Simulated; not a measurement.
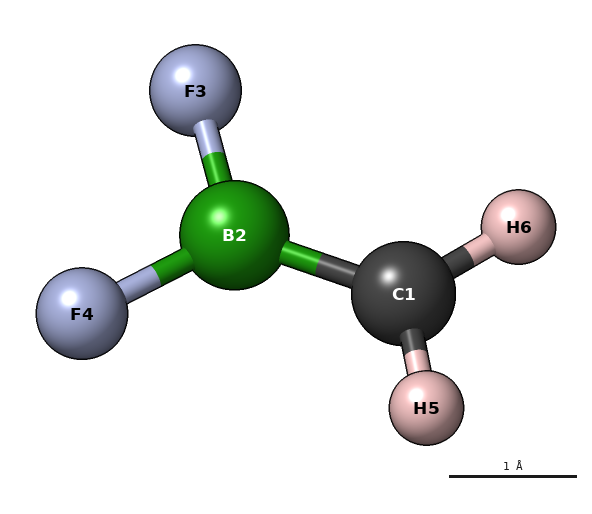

The view is orthographic, and the bar gives the scale. The species has charge −1 and is a spin singlet. The geometry was computed by an optimisation with PBE-D4/def2-SVPD. No frequency run is at hand to confirm it as a minimum.

Reconstruct the coordinates (Å) as seen: x to the right, y up, z towards the viewer, origin at the mean of the atomic positions.

```xyz
6
CH2BF2
C    0.74  -0.26   0.19
B   -0.60   0.21  -0.15
F   -0.91   1.35  -0.92
F   -1.81  -0.41   0.23
H    0.92  -1.16   0.79
H    1.65   0.27  -0.14
```

Timing: a run of the calculation behind this (6 atoms in its input) took 8 s of wall time on 2 threads of Arm Neoverse V2. The host was shared with other jobs. The program was a development build.
